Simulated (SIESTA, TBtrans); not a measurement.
## Transport through 1 layer of Rh in Ag(111), on the host's in-plane sites, first of a series

Aim: the trend of the conductance over a series that starts from 1 layer of Rh in Ag(111), on the host's in-plane sites. The current runs along the third cell vector; the first and last atoms are layers of the leads.

Calculated with SIESTA 5.4.2 and TBtrans 5.4.2; PBE, numerical atomic orbitals (DZP), PseudoDojo norm-conserving files converted to PSML; Green functions with half-infinite leads, in the first sound run; inputs show where later runs differ.

## Step 1: Set-up

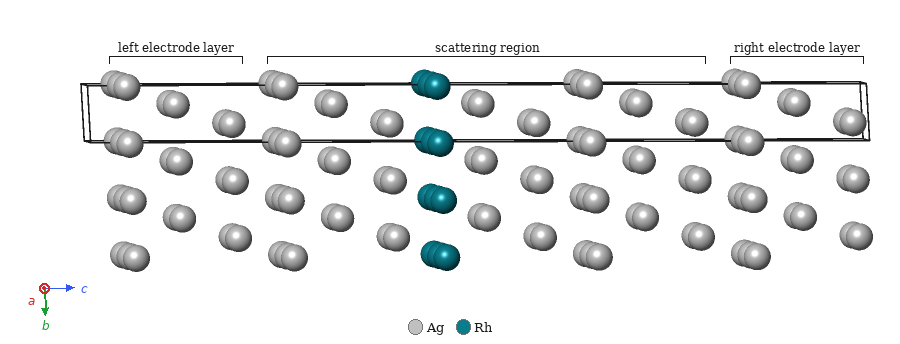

The starting structure, seen from the side, with the c axis across the page (silver light grey, rhodium blue). 2×3×1 cells are drawn. Some periodic images of atoms are drawn too.

The cell holds 15 atoms: 14 Ag and 1 Rh. Cell: a = 2.934 Å, b = 2.934 Å, c = 35.427 Å, α = 90.0°, β = 90.0°, γ = 60.0°. Regions: left electrode layer, 3 atoms (3 Ag); scattering region, 9 atoms (8 Ag and 1 Rh); right electrode layer, 3 atoms (3 Ag). The structure's axis is c.

Coordinates:

```xyz
15
Lattice="2.9345 0.0000 0.0000 1.4672 2.5413 0.0000 0.0000 0.0000 35.4274" Properties=species:S:1:pos:R:3 pbc="T T T"
Ag    0.0000    0.0000    1.1980
Ag    1.4672    0.8471    3.5940
Ag    2.9345    1.6942    5.9900
Ag    0.0000    0.0000    8.3860
Ag    1.4672    0.8471   10.7820
Ag    2.9345    1.6942   13.1780
Rh    0.0000    0.0000   15.3177
Ag    1.4672    0.8471   17.4574
Ag    2.9345    1.6942   19.8534
Ag    0.0000    0.0000   22.2494
Ag    1.4672    0.8471   24.6454
Ag    2.9345    1.6942   27.0414
Ag    0.0000    0.0000   29.4374
Ag    1.4672    0.8471   31.8334
Ag    2.9345    1.6942   34.2294
```

## Step 2: Bulk run of the lead

The half-infinite leads enter through self-energies, which come from the Hamiltonian of one bulk principal layer. This run also gives the lead's Fermi level, to which the junction is matched.

The input, ELEC.fdf:

```
SystemLabel ELEC
NumberOfAtoms 3
NumberOfSpecies 2
%block ChemicalSpeciesLabel
  1 47 Ag
  2 45 Rh
%endblock ChemicalSpeciesLabel
LatticeConstant 1.0 Ang
%block LatticeVectors
  2.934493 0.000000 0.000000
  1.467247 2.541346 0.000000
  0.000000 0.000000 7.188011
%endblock LatticeVectors
AtomicCoordinatesFormat Ang
%block AtomicCoordinatesAndAtomicSpecies
  0.000000 0.000000 1.198002 1
  1.467247 0.847115 3.594005 1
  2.934493 1.694230 5.990009 1
%endblock AtomicCoordinatesAndAtomicSpecies
XC.Functional GGA
XC.Authors PBE
PAO.BasisSize DZP
PAO.EnergyShift 0.01 Ry
PAO.SplitNorm 0.15
Mesh.Cutoff 300 Ry
ElectronicTemperature 300 K
Spin non-polarized
MaxSCFIterations 200
SCF.MustConverge true
SCF.DM.Tolerance 0.0001
SCF.H.Tolerance 0.001 eV
SCF.Mixer.Method Pulay
SCF.Mixer.Weight 0.05
SCF.Mixer.History 10
WriteMullikenPop 1
%block kgrid.MonkhorstPack
  10 0 0 0.0
  0 10 0 0.0
  0 0 14 0.0
%endblock kgrid.MonkhorstPack
Diag.ParallelOverK true
TS.HS.Save true
TS.DE.Save true
```

Run with:

```bash
> OMP_NUM_THREADS=1 mpirun -n 4 siesta ELEC.fdf > s0.lead.out
```

Output:

```text
[set-up: chosen lines alone; mixer, timer, moment and ruler lines and repeats of a warning are left out throughout]
                           *  WELCOME TO SIESTA  *
reinit: Reading from file ELEC.fdf
reinit: System Label: ELEC
Semicore shell(s) with  8 electrons included in the valence for Ag
Semicore shell(s) with  8 electrons included in the valence for Rh
%block PAO.Basis                 # Define Basis set
# WARNING: This information might be incomplete!
Ag                    5                    # Species label, number of l-shells
 n=4   0   1                         # n, l, Nzeta
   2.481
   1.000
 n=5   0   2                         # n, l, Nzeta
   6.899      5.057
   1.000      1.000
 n=4   1   1                         # n, l, Nzeta
   2.799
   1.000
 n=5   1   1                         # n, l, Nzeta
   6.899
   1.000
 n=4   2   2                         # n, l, Nzeta
   4.369      2.859
   1.000      1.000
Rh                    5                    # Species label, number of l-shells
 n=4   0   1                         # n, l, Nzeta
   2.635
   1.000
 n=5   0   2                         # n, l, Nzeta
   7.297      5.403
   1.000      1.000
 n=4   1   1                         # n, l, Nzeta
   2.985
   1.000
 n=5   1   1                         # n, l, Nzeta
   7.297
   1.000
 n=4   2   2                         # n, l, Nzeta
   4.772      3.173
   1.000      1.000
%endblock PAO.Basis
siesta: System type = bulk
initatomlists: Number of atoms, orbitals, and projectors:      3    57    54
redata: Spin configuration                          = none
redata: Mesh Cutoff                                 =   300.0000 Ry
redata: Max. number of SCF Iter                     =      200
Total number of electrons:    57.000000
siesta: k-grid: Number of k-points = 760
Attempting to read DM from file... Failed...
InitMesh: MESH = 30 x 30 x 80 = 72000
InitMesh: Mesh cutoff (required, used) =   300.000   342.345 Ry
[...]
iscf     Eharris(eV)        E_KS(eV)     FreeEng(eV)     dDmax    Ef(eV) dHmax(eV)
   scf:    1   -12609.992095   -12638.371466   -12638.375308  1.349223 -0.303037 13.182233
   scf:    2   -12645.039118   -12641.787698   -12641.791225  0.179071 -0.604562 11.370322
   scf:    3   -12655.484517   -12651.381116   -12651.382944  0.856052 -1.965038  0.532763
   scf:    4   -12651.155062   -12651.314077   -12651.316139  0.082569 -2.120808  0.960460
   scf:    5   -12651.437263   -12651.393599   -12651.395409  0.107363 -2.164997  0.157018
   scf:    6   -12651.392949   -12651.394383   -12651.396178  0.011278 -2.122913  0.090804
   scf:    7   -12651.394932   -12651.394672   -12651.396470  0.001655 -2.125541  0.065088
   scf:    8   -12651.394975   -12651.394832   -12651.396634  0.001727 -2.126657  0.045880
   scf:    9   -12651.395044   -12651.394978   -12651.396785  0.002716 -2.131169  0.002835
mix: Pulay -- inversion failed, > SVD [rank/size] 3 / 8
   scf:   10   -12651.394978   -12651.394978   -12651.396786  0.000058 -2.131390  0.001565
   scf:   11   -12651.394978   -12651.394978   -12651.396786  0.000017 -2.131394  0.001403
   scf:   12   -12651.394978   -12651.394978   -12651.396786  0.000023 -2.131377  0.001294
   scf:   13   -12651.394978   -12651.394978   -12651.396786  0.000130 -2.131423  0.000028
   scf:   14   -12651.394978   -12651.394978   -12651.396786  0.000000 -2.131423  0.000027
SCF Convergence by DM+H criterion
max |DM_out - DM_in|         :     0.0000003098
max |H_out - H_in|      (eV) :     0.0000267195
SCF cycle converged after 14 iterations
[...]
siesta: E_KS(eV) =           -12651.3950
[...]
Max    0.001372    constrained
[...]
siesta: Final energy (eV):
siesta:  Band Struct. =   -1807.171453
siesta:       Kinetic =    4323.185322
siesta:       Hartree =    2980.725958
siesta:         Edftu =       0.000000
siesta:       Eso     =       0.000000
siesta:    Ext. field =       0.000000
siesta:         Exch. =   -1786.315010
siesta:         Corr. =    -103.403201
siesta:     Bulk bias =       0.000000
siesta:   Exch.-corr. =   -1889.718211
siesta:  Ion-electron =  -10510.199583
siesta:       Ion-ion =   -7555.388464
siesta:       Ekinion =       0.000000
siesta: D3 dispersion =       0.000000
siesta:         Total =  -12651.394978
siesta:         Fermi =      -2.131423
[...]
WARNING: BASIS_ENTHALPY and BASIS_HARRIS_ENTHALPY files are deprecated. They will be removed in future releases.
[...]
Mulliken Atomic Populations:
Atom #   charge [q] valence [e]  Species
     1     0.000044   18.999956  Ag
     2    -0.000089   19.000089  Ag
     3     0.000044   18.999956  Ag
--------------------
 Total     0.000000
[...]
Job completed
Job completed
```

Elapsed: 13 s, on 4 MPI ranks of Arm Neoverse V1, shared host; peak memory 0.68 GiB.

Numbers from this step:

```
free energy                                    : -12651.3968 eV
Fermi energy                                   : -2.131 eV
orbitals                                       : 57
largest coupling past the next principal layer : 0 eV
```

SIESTA lists orbital radii in bohr. The longest on the lead's atoms, 6.90 bohr, is 3.65 Å, so two such orbitals overlap up to 7.30 Å; the nearest atoms of layers two apart are 9.73 Å apart. The projectors of the pseudopotentials let the Hamiltonian reach a little farther than the overlap.

The open system couples each principal layer to its neighbours alone. The stored Hamiltonian has no element past the next layer.

## Step 3: The junction at zero bias, 15 atoms, case layers 1

This step: PBE, numerical atomic orbitals (DZP), PseudoDojo norm-conserving files converted to PSML; periodic run of the junction (SIESTA 5.4.2).

The junction runs as a periodic cell, and its Hamiltonian is saved for the transmission.

The input, DEV.fdf:

```
SystemLabel DEV
NumberOfAtoms 15
NumberOfSpecies 2
%block ChemicalSpeciesLabel
  1 47 Ag
  2 45 Rh
%endblock ChemicalSpeciesLabel
LatticeConstant 1.0 Ang
%block LatticeVectors
  2.934493 0.000000 0.000000
  1.467247 2.541346 0.000000
  0.000000 0.000000 35.427437
%endblock LatticeVectors
AtomicCoordinatesFormat Ang
%block AtomicCoordinatesAndAtomicSpecies
  0.000000 0.000000 1.198002 1
  1.467247 0.847115 3.594005 1
  2.934493 1.694230 5.990009 1
  0.000000 0.000000 8.386013 1
  1.467247 0.847115 10.782016 1
  2.934493 1.694230 13.178020 1
  0.000000 0.000000 15.317715 2
  1.467247 0.847115 17.457410 1
  2.934493 1.694230 19.853414 1
  0.000000 0.000000 22.249417 1
  1.467247 0.847115 24.645421 1
  2.934493 1.694230 27.041425 1
  0.000000 0.000000 29.437428 1
  1.467247 0.847115 31.833432 1
  2.934493 1.694230 34.229436 1
%endblock AtomicCoordinatesAndAtomicSpecies
XC.Functional GGA
XC.Authors PBE
PAO.BasisSize DZP
PAO.EnergyShift 0.01 Ry
PAO.SplitNorm 0.15
Mesh.Cutoff 300 Ry
ElectronicTemperature 300 K
Spin non-polarized
MaxSCFIterations 200
SCF.MustConverge true
SCF.DM.Tolerance 0.0001
SCF.H.Tolerance 0.001 eV
SCF.Mixer.Method Pulay
SCF.Mixer.Weight 0.05
SCF.Mixer.History 10
WriteMullikenPop 1
%block kgrid.MonkhorstPack
  10 0 0 0.0
  0 10 0 0.0
  0 0 2 0.0
%endblock kgrid.MonkhorstPack
%block TS.Elecs
  Left
  Right
%endblock TS.Elecs
%block TS.Elec.Left
  HS ELEC.TSHS
  DM-init bulk
  chemical-potential Left
  semi-inf-direction -A3
  electrode-position 1
  bulk true
  Eta 0.0001 eV
  Out-of-core true
  tbt.Out-of-core false
%endblock TS.Elec.Left
%block TS.Elec.Right
  HS ELEC.TSHS
  DM-init bulk
  chemical-potential Right
  semi-inf-direction +A3
  electrode-position end -1
  bulk true
  Eta 0.0001 eV
  Out-of-core true
  tbt.Out-of-core false
%endblock TS.Elec.Right
%block TS.ChemPots
  Left
  Right
%endblock TS.ChemPots
%block TS.ChemPot.Left
  mu V/2
  contour.eq
    begin
      C-Left
      T-Left
    end
%endblock TS.ChemPot.Left
%block TS.Contour.C-Left
  part circle
  from -110.0 eV + V/2 to -10 kT + V/2
  points 40
  method g-legendre
%endblock TS.Contour.C-Left
%block TS.Contour.T-Left
  part tail
  from prev to inf
  points 10
  method g-fermi
%endblock TS.Contour.T-Left
%block TS.ChemPot.Right
  mu -V/2
  contour.eq
    begin
      C-Right
      T-Right
    end
%endblock TS.ChemPot.Right
%block TS.Contour.C-Right
  part circle
  from -110.0 eV - V/2 to -10 kT - V/2
  points 40
  method g-legendre
%endblock TS.Contour.C-Right
%block TS.Contour.T-Right
  part tail
  from prev to inf
  points 10
  method g-fermi
%endblock TS.Contour.T-Right
TS.Elecs.Neglect.Principal true
TS.Contours.Eq.Pole 2.5 eV
%block TS.Contours.nEq
  neq
%endblock TS.Contours.nEq
%block TS.Contour.nEq.neq
  part line
  from -|V|/2 - 5 kT to |V|/2 + 5 kT
  delta 0.02 eV
  method mid-rule
%endblock TS.Contour.nEq.neq
Diag.ParallelOverK true
SaveElectrostaticPotential true
DM.UseSaveDM true
SolutionMethod diagon
TS.HS.Save true
```

Run with:

```bash
> OMP_NUM_THREADS=1 mpirun -n 4 siesta DEV.fdf > s0.scf0.out
```

Output:

```text
[set-up: chosen lines alone; mixer, timer, moment and ruler lines and repeats of a warning are left out throughout]
                           *  WELCOME TO SIESTA  *
reinit: Reading from file DEV.fdf
reinit: System Label: DEV
Semicore shell(s) with  8 electrons included in the valence for Ag
Semicore shell(s) with  8 electrons included in the valence for Rh
# WARNING: This information might be incomplete!
siesta: System type = bulk
initatomlists: Number of atoms, orbitals, and projectors:     15   285   270
redata: Spin configuration                          = none
redata: Mesh Cutoff                                 =   300.0000 Ry
redata: Max. number of SCF Iter                     =      200
Total number of electrons:   283.000000
siesta: k-grid: Number of k-points = 116
Attempting to read DM from file... Failed...
InitMesh: MESH = 30 x 30 x 384 = 345600
InitMesh: Mesh cutoff (required, used) =   300.000   324.702 Ry
[...]
iscf     Eharris(eV)        E_KS(eV)     FreeEng(eV)     dDmax    Ef(eV) dHmax(eV)
   scf:    1   -61857.618453   -62110.563615   -62110.579705  1.340811 -0.456807 82.053378
   scf:    2   -52759.350867   -59278.045429   -59278.061856  1.452527  0.779511612.167995
   scf:    3   -62648.693640   -62159.280340   -62159.300808  0.968803 -0.563860 64.956733
   scf:    4   -62182.717418   -62190.105492   -62190.124981  0.269023 -0.873304 16.344560
   scf:    5   -62234.585980   -62217.348180   -62217.362045  0.492253 -1.668696 25.308324
   scf:    6   -62233.746469   -62229.324255   -62229.339915  0.279725 -2.125431  5.580591
   scf:    7   -62229.376636   -62229.408249   -62229.423842  0.016717 -2.159633  5.965726
   scf:    8   -62228.900694   -62229.304205   -62229.320300  0.039388 -2.220144  6.127835
   scf:    9   -62229.297736   -62229.668021   -62229.685201  0.025799 -2.172303  3.719097
   scf:   10   -62227.927417   -62229.264301   -62229.277037  0.033998 -2.230243  7.765331
   scf:   11   -62229.750951   -62229.616793   -62229.631630  0.025478 -2.223598  4.464391
   scf:   12   -62228.726655   -62229.243480   -62229.256476  0.019622 -2.236192  8.702372
   scf:   13   -62220.139944   -62227.293101   -62227.311855  0.116132 -2.190675 19.003061
   scf:   14   -62227.879626   -62227.592367   -62227.611155  0.004439 -2.193152 17.797048
   scf:   15   -62229.872725   -62229.764759   -62229.780780  0.062145 -2.254512  0.332046
   scf:   16   -62229.658093   -62229.726320   -62229.742744  0.008052 -2.250267  2.407030
   scf:   17   -62229.769268   -62229.750529   -62229.766825  0.003323 -2.255956  1.515679
   scf:   18   -62229.770626   -62229.765997   -62229.782080  0.005390 -2.260966  0.261640
   scf:   19   -62229.765491   -62229.765764   -62229.781862  0.000735 -2.262171  0.323743
   scf:   20   -62229.766356   -62229.766082   -62229.782178  0.000949 -2.264043  0.252111
   scf:   21   -62229.766409   -62229.766541   -62229.782588  0.001523 -2.265151  0.061254
   scf:   22   -62229.766551   -62229.766559   -62229.782629  0.000648 -2.265512  0.009056
   scf:   23   -62229.766538   -62229.766551   -62229.782637  0.000789 -2.266586  0.023556
   scf:   24   -62229.766548   -62229.766555   -62229.782641  0.000387 -2.267210  0.020841
   scf:   25   -62229.766552   -62229.766554   -62229.782644  0.000040 -2.267086  0.004165
   scf:   26   -62229.766553   -62229.766554   -62229.782645  0.000233 -2.266977  0.004705
   scf:   27   -62229.766553   -62229.766553   -62229.782645  0.000117 -2.266849  0.002622
   scf:   28   -62229.766553   -62229.766553   -62229.782645  0.000027 -2.266841  0.000753
SCF Convergence by DM+H criterion
max |DM_out - DM_in|         :     0.0000274747
max |H_out - H_in|      (eV) :     0.0007531670
SCF cycle converged after 28 iterations
[...]
siesta: E_KS(eV) =           -62229.7666
[...]
Max    0.690199    constrained
[...]
siesta: Final energy (eV):
siesta:  Band Struct. =   -8946.742402
siesta:       Kinetic =   21232.489536
siesta:       Hartree =   14555.504668
siesta:         Edftu =       0.000000
siesta:       Eso     =       0.000000
siesta:    Ext. field =       0.000000
siesta:         Exch. =   -8819.989228
siesta:         Corr. =    -513.210467
siesta:     Bulk bias =       0.000000
siesta:   Exch.-corr. =   -9333.199695
siesta:  Ion-electron =  -51482.841950
siesta:       Ion-ion =  -37201.719112
siesta:       Ekinion =       0.000000
siesta: D3 dispersion =       0.000000
siesta:         Total =  -62229.766553
siesta:         Fermi =      -2.266841
siesta: Atomic forces (eV/Ang):
siesta:      1   -0.000001   -0.000001   -0.000280
siesta:      2    0.000001    0.000001   -0.004999
siesta:      3    0.000003    0.000002    0.011462
siesta:      4   -0.000004   -0.000003   -0.022399
siesta:      5   -0.000002   -0.000001    0.024197
siesta:      6    0.000019    0.000012   -0.688829
siesta:      7    0.000000   -0.000001    0.000390
siesta:      8   -0.000019   -0.000010    0.690199
siesta:      9    0.000002    0.000002   -0.024314
siesta:     10    0.000003    0.000002    0.025017
siesta:     11   -0.000003   -0.000001   -0.010881
siesta:     12   -0.000001   -0.000000    0.003096
siesta:     13    0.000001    0.000000    0.001365
siesta:     14    0.000000    0.000000   -0.000458
siesta:     15    0.000000    0.000001    0.000324
siesta: ----------------------------------------
siesta:    Tot    0.000001    0.000004    0.003890
[...]
WARNING: BASIS_ENTHALPY and BASIS_HARRIS_ENTHALPY files are deprecated. They will be removed in future releases.
[...]
Mulliken Atomic Populations:
Atom #   charge [q] valence [e]  Species
     1     0.000178   18.999822  Ag
     2    -0.000072   19.000072  Ag
     3    -0.000179   19.000179  Ag
     4    -0.001160   19.001160  Ag
     5    -0.001682   19.001682  Ag
     6     0.072501   18.927499  Ag
     7    -0.138692   17.138692  Rh
     8     0.072408   18.927592  Ag
     9    -0.001674   19.001674  Ag
    10    -0.001157   19.001157  Ag
    11    -0.000175   19.000175  Ag
    12    -0.000071   19.000071  Ag
    13     0.000175   18.999825  Ag
    14    -0.000201   19.000201  Ag
    15    -0.000199   19.000199  Ag
--------------------
 Total    -0.000000
[...]
Job completed
Job completed
```

It took 1.8 min on 4 MPI ranks; peak memory 0.92 GiB.

Numbers from this step:

```yaml
free_energy: -62229.7826 eV
fermi_energy: -2.267 eV
orbitals: 285
lead_step: 0.01753 eV
```

This run is periodic; the leads' self-energies come in only at the next step. Counted from each run's Fermi level, the end layer's on-site energies lie 0.018 eV from those of the bulk electrode, a small step on average.

[end of part 1 of 3]

[Logs are printed without paths, hosts, clocks, repeated set-up lines and the standing remarks that a program may print on its own settings, such as how far it seeks lower states.]

[Hosts, paths, dates, database ids (printed as entryN), source tags and the programs' standing remarks are cut or masked in the printed files.]

[The hand estimate by Mott's formula is printed only where it lies within 25 % of the full integral.]
